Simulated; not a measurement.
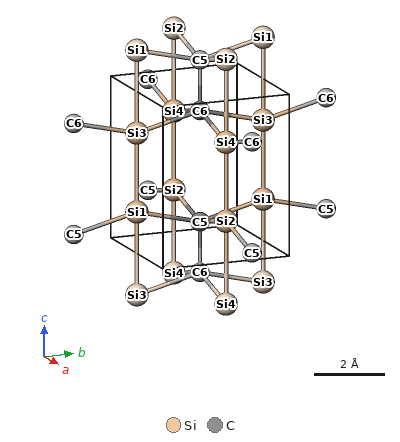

Fig. 1: The starting structure (ball-and-stick view of the cell of the calculation, seen slightly off an axis; neighbours outside the cell are drawn fainter; atoms are numbered from 1 in the order of the input). Near neighbours in the crystal (not all of them lie inside the picture): Si has 2 C at 2.03 Å and 2 Si at 2.36 to 2.47 Å; C has 1 C at 1.51 Å and 4 Si at 2.03 Å.

## Geometry relaxation, with input and output: Si₂C

- system: Si₂C (6 atoms in the cell)
- method: DFT, PBE, plane waves, PAW (unnamed code)

The structure was built on a prototype by a generator; it need not be a known phase. The run did not end well. Figures and captions count atoms from 1; the log counts them from 0 in places.

**Input**
```yaml
crystal:
  lattice:
    - [3.9495047698, 0.0, 0.0]
    - [0.0, 3.9495047698, 0.0]
    - [0.0, 0.0, 4.828149235]
  atoms:
    - { symbol: Si, position: [0.5, 0.0, 0.25596504], spin: 2.0 }
    - { symbol: Si, position: [0.0, 0.5, 0.25596504], spin: 1.0 }
    - { symbol: Si, position: [0.5, 0.0, 0.74403496], spin: 3.0 }
    - { symbol: Si, position: [0.0, 0.5, 0.74403496], spin: 1.0 }
    - { symbol: C, position: [0.5, 0.5, 0.1567390038], spin: 2.0 }
    - { symbol: C, position: [0.5, 0.5, 0.8432609962], spin: 3.0 }
kpoints:
  mp_grid: { grid: [10, 10, 8] }
hamiltonian:
  xc: pbe
  pseudopotentials: { kind: paw, source: jth }
scf:
  occupations: { method: tetrahedron_uncorrected }
output:
  forces: true
  eigenvalues: true
  stress: true
relax:
  adjacent_minimum: "off"
  f_tol: 0.01
  max_steps: 80
  cell: { stress_tol: 0.05 }
magnetization:
  spin_polarized: true
```

Launched with:
```bash
dft run input.yaml --threads 1 --pin off --max-ram 2560MiB --backend cpu --events-out ev --progress --plain --runs-dir out
```

**The program's output**
```
Warning: relax: with tetrahedron occupations the Hellmann–Feynman forces and the energy need not agree along the walk (scf.occupations.method in the input reference, under Limitations); prefer a smearing scheme for the relaxation and re-run the relaxed geometry with tetrahedron occupations for the final energies/DOS
Warning: [file] the checks of this Si dataset prove no rule for summing its radial tables, as where they were carried onto another mesh than they were made on, and Gregory's rule is taken, under which a leading mesh point left out moves its sums only by what lay on the interval it spanned. That does not make them correct, and they differ from Quantum ESPRESSO's on this file; a re-export a fraction of a mesh step off can move them. hamiltonian.pseudopotentials.radial_quadrature: simpson_from_first_knot sums it by `pw.x`'s rule; on a PAW file no value gives `pw.x`'s numbers. What more to know: hamiltonian.pseudopotentials.radial_quadrature, in the input reference
Warning: [file] the checks of this C dataset prove no rule for summing its radial tables, as where they were carried onto another mesh than they were made on, and Gregory's rule is taken, under which a leading mesh point left out moves its sums only by what lay on the interval it spanned. That does not make them correct, and they differ from Quantum ESPRESSO's on this file; a re-export a fraction of a mesh step off can move them. hamiltonian.pseudopotentials.radial_quadrature: simpson_from_first_knot sums it by `pw.x`'s rule; on a PAW file no value gives `pw.x`'s numbers. What more to know: hamiltonian.pseudopotentials.radial_quadrature, in the input reference
Engine: dft, x86_64-unknown-linux-gnu
Pseudopotentials: kind: paw
Pseudopotential: Si, paw, valence charge 4, recommended cutoff 390 eV (normal), Si.paw
Pseudopotential: C, paw, valence charge 4, recommended cutoff 780 eV (normal), C.paw
Functional definition: PBE
  parameter kappa = 0.804
  parameter beta = 0.06672455060314922
  exchange = pbe_x(kappa = kappa, mu = beta*pi^2/3)
  correlation = pbe_c(beta = beta)
Crystal: 6 atoms, lattice volume = 75.312 Å³
Basis set: ecut = 780 eV, 3701 PW (Γ), exchange–correlation on 108×108×128 points (8 copies of the dense FFT grid, shifted against one another)
Bands: 24, of which v1, the nominal top of the filled ones, is band 12 counted from 1 (11 counted from 0)
Symmetry: 4 space group operations
Space group: Pmm2 (ITA 25), of the structure as read, at distance tolerance 4.2e-5 Å
Magnetic group: BNS 25.57 (UNI 155), of the structure as read, at distance tolerance 4.2e-5 Å
k-points: 180 of 800 (time reversal used)
Non-local potential: Si, projectors of the file, l = 0: 2, l = 1: 2
Non-local potential: C, projectors of the file, l = 0: 2, l = 1: 2
PAW form: soft (Blöchl's): semilocal exchange-correlation on the pseudo side does not see the compensation charge
PAW one-centre angular grid: Si, 110 points (default); XC on 97 of its mesh's 825 points in the sphere
PAW one-centre angular grid: C, 110 points (default); XC on 81 of its mesh's 739 points in the sphere
Initial density: superposition of atomic densities (chi_scale 0.1, normalization cell, long waves kept (reshape's long-wave potential 0.03 eV rms))
Starting moments: Σ|m| = 12 μB on 6 of 6 sites
Initial wavefunctions: pseudopotential atomic-orbital guess
Functional: x = pbe(κ = 0.804, μ = 0.2195149727645171), c = pbe(β = 0.06672455060314922)
SCF iter   1: F=—  HF=-3033.494580 eV  |F-HF|=—  |Δ(HF+E_count)|=         —  Δρ=1.11e-1 (↑7.92e-2 ↓1.11e-1)  dr2=5.98e0  dr2_m=5.47e0  M=2.159 μB ∫|m|=2.199 μB  β_m=0.30  ethr=3.10e-3  ⟨swp⟩=14.2  Hψ=82159  notcnv=0
preconditioner: auto → Kerker (q_TF=auto, 2.255 Å⁻¹)  [metal: no gap  n_scr=18 (ndim 8)  ℏωp=21.0 eV  f_vac=0.004]
spin=Collinear: Kerker preconditioning applied to the charge; magnetization (m = ρ↑ − ρ↓) channel mixes plain (no charge-response kernel on spin).
SCF iter   2: F=—  HF=-3036.236449 eV  |F-HF|=—  |Δ(HF+E_count)|=    2.74e0  Δρ=7.86e-2 (↑5.90e-2 ↓7.86e-2)  dr2=2.35e0  dr2_m=2.95e0  M=1.743 μB ∫|m|=1.778 μB  β_m=0.30  ethr=3.10e-3  ⟨swp⟩=2.7  Hψ=18115  notcnv=0  defer=1302
SCF iter   3: F=—  HF=-3037.603046 eV  |F-HF|=—  |Δ(HF+E_count)|=    1.37e0  Δρ=5.24e-2 (↑5.24e-2 ↓4.98e-2)  dr2=1.70e-1  dr2_m=1.75e0  M=1.235 μB ∫|m|=1.276 μB  β_m=0.30  ethr=3.10e-3  ⟨swp⟩=2.9  Hψ=15705  notcnv=0  defer=1312
SCF iter   4: F=—  HF=-3038.585829 eV  |F-HF|=—  |Δ(HF+E_count)|=   9.83e-1  Δρ=3.99e-2 (↑3.77e-2 ↓3.99e-2)  dr2=7.44e-2  dr2_m=1.02e0  M=0.871 μB ∫|m|=0.927 μB  β_m=0.30  ethr=7.09e-4  ⟨swp⟩=2.7  Hψ=16051  notcnv=0  defer=1312
SCF iter   5: F=—  HF=-3039.156914 eV  |F-HF|=—  |Δ(HF+E_count)|=   5.71e-1  Δρ=2.92e-2 (↑2.92e-2 ↓2.92e-2)  dr2=1.78e-3  dr2_m=5.89e-1  M=0.621 μB ∫|m|=0.680 μB  β_m=0.30  ethr=3.10e-4  ⟨swp⟩=2.9  Hψ=13863  notcnv=0  defer=1313
SCF iter   6: F=—  HF=-3039.484429 eV  |F-HF|=—  |Δ(HF+E_count)|=   3.28e-1  Δρ=2.22e-2 (↑2.21e-2 ↓2.22e-2)  dr2=9.89e-4  dr2_m=3.38e-1  M=0.462 μB ∫|m|=0.521 μB  β_m=0.30  ethr=7.42e-6  ⟨swp⟩=5.5  Hψ=27950  notcnv=0  defer=1313
SCF iter   7: F=—  HF=-3039.669824 eV  |F-HF|=—  |Δ(HF+E_count)|=   1.85e-1  Δρ=1.68e-2 (↑1.66e-2 ↓1.68e-2)  dr2=5.24e-4  dr2_m=1.93e-1  M=0.355 μB ∫|m|=0.410 μB  β_m=0.30  ethr=4.12e-6  ⟨swp⟩=4.4  Hψ=23972  notcnv=0  defer=1313
Mixer restart at iter 7: flushing history
spin-set hold released at iteration 7 (site moments contracting): the magnetisation degrees of freedom join the quasi-Newton model from the next iteration; the mixer history was flushed
SCF iter   8: F=—  HF=-3039.774316 eV  |F-HF|=—  |Δ(HF+E_count)|=   1.04e-1  Δρ=1.27e-2 (↑1.26e-2 ↓1.27e-2)  dr2=3.36e-4  dr2_m=1.10e-1  M=0.275 μB ∫|m|=0.325 μB  β_m=0.65  ethr=2.18e-6  ⟨swp⟩=4.1  Hψ=20717  notcnv=0  defer=1307
SCF iter   9: F=—  HF=-3039.915473 eV  |F-HF|=—  |Δ(HF+E_count)|=   1.41e-1  Δρ=9.99e-4 (↑9.99e-4 ↓9.42e-4)  dr2=5.30e-5  dr2_m=6.42e-4  M=0.017 μB ∫|m|=0.056 μB  β_m=0.82  ethr=1.40e-6  ⟨swp⟩=6.3  Hψ=39660  notcnv=0  defer=1306
SCF iter  10: F=—  HF=-3039.916921 eV  |F-HF|=—  |Δ(HF+E_count)|=   1.45e-3  Δρ=3.69e-4 (↑3.18e-4 ↓3.69e-4)  dr2=1.36e-5  dr2_m=8.02e-5  M=0.005 μB ∫|m|=0.025 μB  β_m=0.91  ethr=2.21e-7  ⟨swp⟩=4.5  Hψ=27518  notcnv=0  defer=1282
```

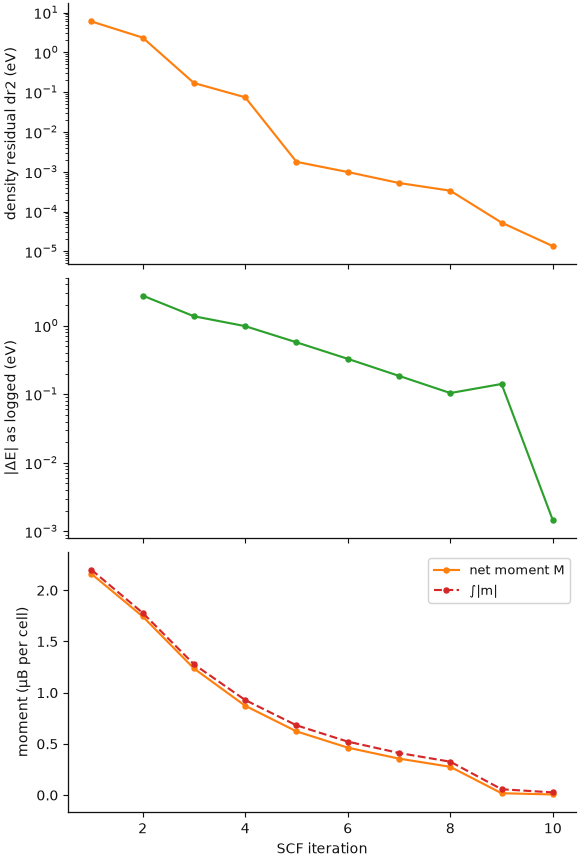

Fig. 2: Convergence of the self-consistent field: density residual dr2, size of the energy change and magnetic moment against the SCF iteration. The run ended after 10 iterations. The net moment doesn't settle. Over the last steps it still swings between 0.0 and 0.5 μB per cell.

```
Error: SIGTERM received: cancelled by the caller after 10 completed SCF iterations
```

**What the run reported**

```csv
quantity,value
outcome,stopped at the time limit
space group (tolerance 0.01 Å),P4/mmm (123)
hardware,"1 thread of Intel Xeon (Granite Rapids), 176 GiB of memory available, shared host"
wall time,89 s
peak memory,1.5 GiB
```

**What went wrong**

Settings chosen away from the usual ones: hamiltonian.pseudopotentials set to {"kind": "paw", "source": "jth"}; scf.occupations.width removed; scf.occupations.method set to tetrahedron_uncorrected (from gaussian); magnetization set to {"spin_polarized": true}; basis.ecutwfc removed. The run was cut off by its time limit, so the output is incomplete.
